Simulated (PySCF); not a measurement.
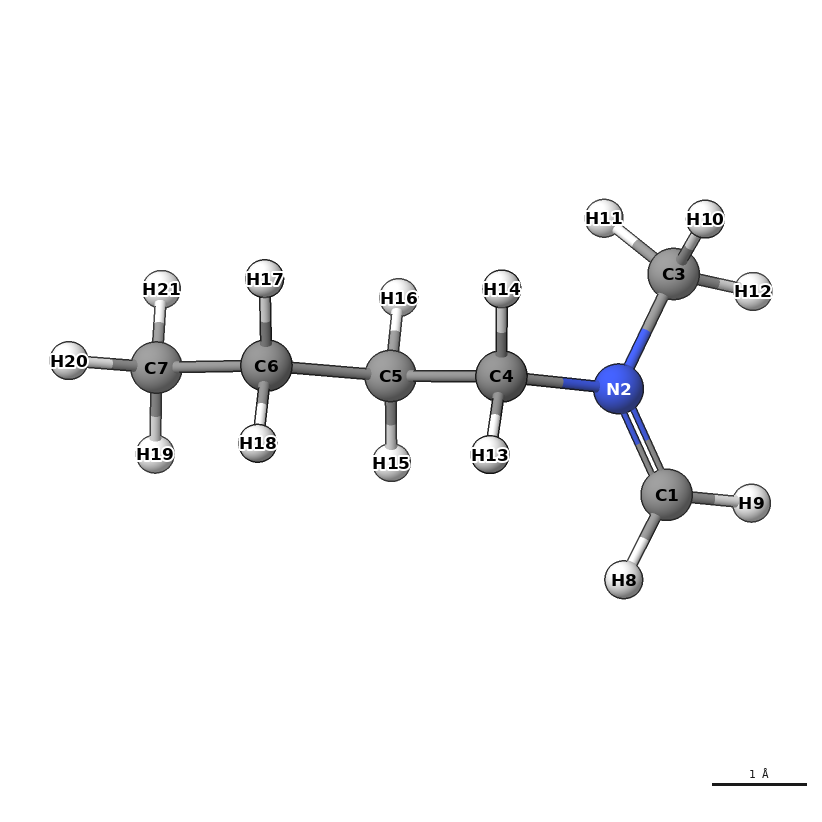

Atoms carry their numbers in the input. Charge +1, singlet. The geometry was computed by an optimisation with GFN2-xTB. No frequency run is at hand to confirm it as a minimum.

What are the angles C1–N2–C3, N2–C3–H10, N2–C3–H11, N2–C4–H13, C3–N2–C4, C5–C4–H13, C5–C6–C7, C5–C6–H17, C6–C5–H15, C6–C5–H16, C6–C7–H21, C7–C6–H17?

```
    angle  degrees
 C1–N2–C3    122.3
N2–C3–H10    109.6
N2–C3–H11    110.0
N2–C4–H13    109.8
 C3–N2–C4    115.7
C5–C4–H13    108.7
 C5–C6–C7    110.7
C5–C6–H17    109.6
C6–C5–H15    109.3
C6–C5–H16    109.0
C6–C7–H21    110.9
C7–C6–H17    109.5
```

Run time: the PBE0/pcSseg-1 NMR shielding run behind this (21 atoms in its input) took 31 s of wall time on one thread (processor not recorded).
